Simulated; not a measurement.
BH3O2Si2

Input file:

```
basis:
  gaussian:
    orbitals: def2-TZVPD
crystal:
  periodic: [false, false, false]
  atoms:
    - {symbol: B, position_ang: [0.348914, -2.030148, -0.351617]}
    - {symbol: O, position_ang: [-0.839858, -1.654295, -0.903562]}
    - {symbol: O, position_ang: [-0.399295, 0.484344, 0.477926]}
    - {symbol: Si, position_ang: [-1.566660, -0.102207, -0.557849]}
    - {symbol: Si, position_ang: [0.972917, -0.489310, 0.836189]}
    - {symbol: H, position_ang: [0.810294, -3.115083, -0.622571]}
    - {symbol: H, position_ang: [1.028981, -0.715777, 2.312013]}
    - {symbol: H, position_ang: [2.206307, 0.253271, 0.436425]}
total_charge: 0
output: {forces: true, orbitals: {seedname: orbitals}}
hamiltonian:
  xc: {name: PBE0}
```

Launched as:

```sh
dft run input.yaml --threads 1 --pin off --max-ram 2610MiB --events-out events.jsonl --progress --plain --runs-dir runs
```

Geometry: r2SCAN-D4/def2-SVP.

Level of theory: isolated molecule in a Gaussian basis; Kohn-Sham density functional theory, functional PBE0.

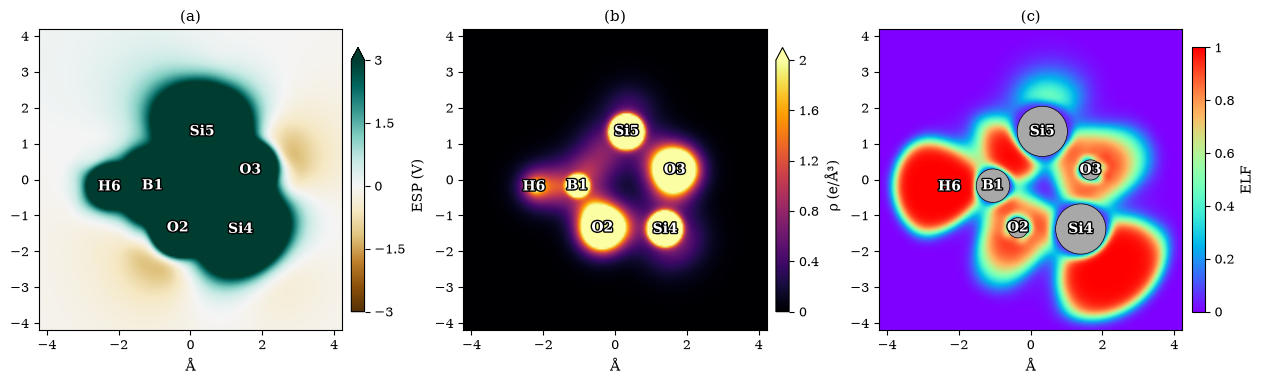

Figure 1. (a) electrostatic potential; (b) electron density; (c) ELF on the plane of atoms O2, B1 and Si5. Grey discs cover the atomic cores in the ELF map.

Describe what can be read from this map.

The plane passes through B, O, Si and H nuclei.
B–O (1.36 Å): ρ at the midpoint is about 2.1 e/Å³; the ELF peaks at about 0.90 between the atoms (a short, strongly polar bond).
Si–O (1.67 Å): ρ at the midpoint is about 1.1 e/Å³; the ELF peaks at about 0.85 between the atoms (a polar covalent bond).
Si–B (2.04 Å): ρ is about 0.79 e/Å³ halfway; the ELF peaks at about 1 between the atoms; a shared electron pair.
B–H (1.21 Å): the density is about 1.3 e/Å³ at the midpoint; the ELF climbs to about 1 towards the hydrogen, as it does in any bond to H (an ordinary covalent bond to hydrogen).
Si–O (1.72 Å): the density is about 1 e/Å³ at the midpoint; the ELF peaks at about 0.85 between the atoms, as expected for a polar covalent bond.
The ELF also peaks beside Si4, O2 and O3, away from the bonds: lone-pair regions.
In this plane, outside the dense part of the molecule, the potential is most negative (−1.2 V) near O3.

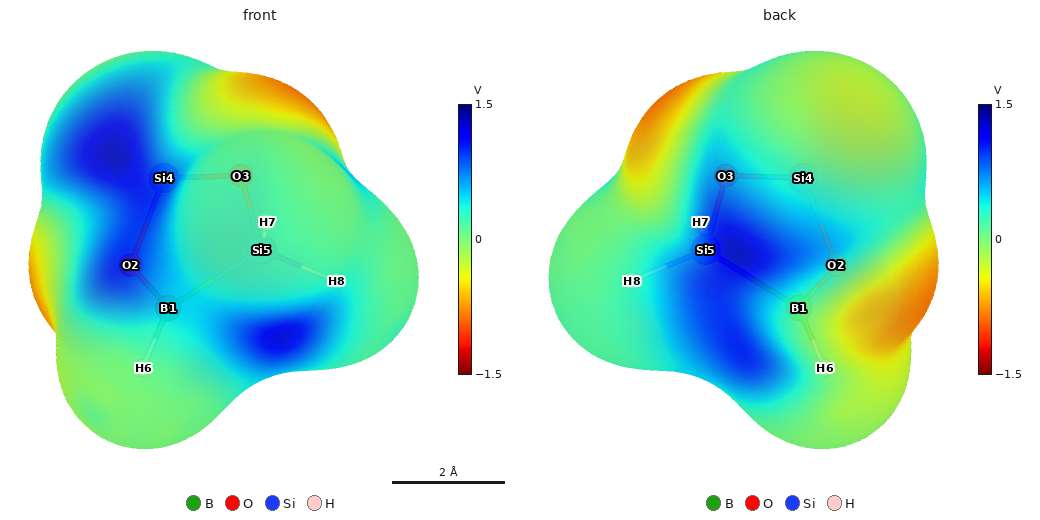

Figure 2. The molecular electrostatic potential painted on the density surface at 0.001 e/bohr³, seen from the front and from behind; the colour scale runs from red (negative) to blue (positive).

Where is the surface potential most negative and most positive?

The most negative region (about −0.8 V) lies over O2 and O3, the most positive (about +1.2 V) over Si4 and Si5.

What dipole moment does the calculation give?

Its dipole moment is 0.57 D.

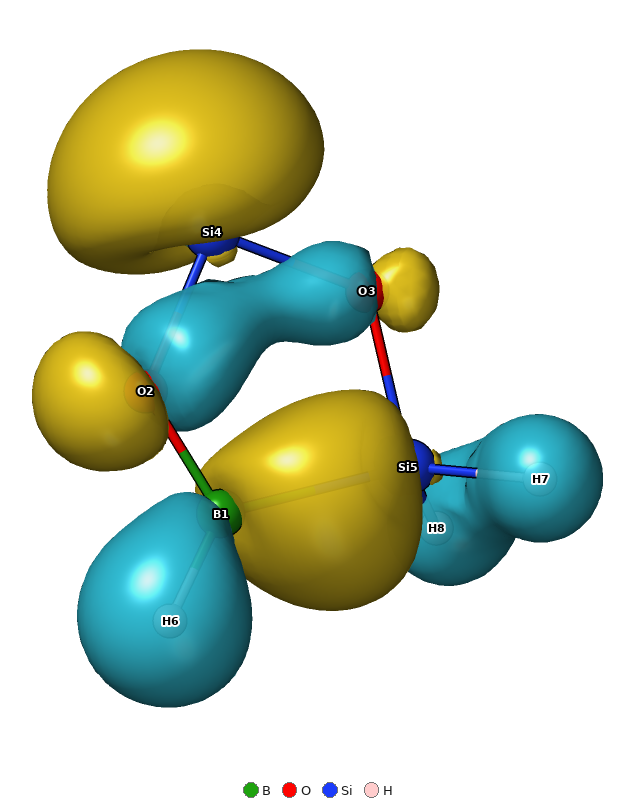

Figure 3. The HOMO at ±0.1 Å⁻³ᐟ² (yellow and cyan are the two phases), seen at a tilt.

Where does this orbital lie, and at what energy?

Its weight (Hirshfeld) is mainly on Si4 (about 35 %), Si5 (about 15 %), B1 (about 15 %), O2 (about 15 %) and H6 (about 10 %). Its energy is −7.59 eV.

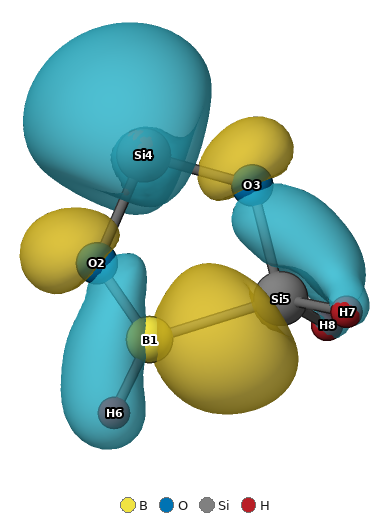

Figure 4. The HOMO−1 at ±0.08 Å⁻³ᐟ² (yellow and cyan are the two phases), seen at a tilt.

Describe this orbital and give its energy.

It lies mainly on Si4 (about 50 %), Si5 (about 15 %), B1 (about 15 %), O2 (about 10 %) and O3 (about 10 %). Its energy is −8.03 eV.

The run behind this (8 atoms in its input) took 8.1 s on one thread of Intel Xeon 6975P-C (Granite Rapids). The host was shared, and the program was a development build.
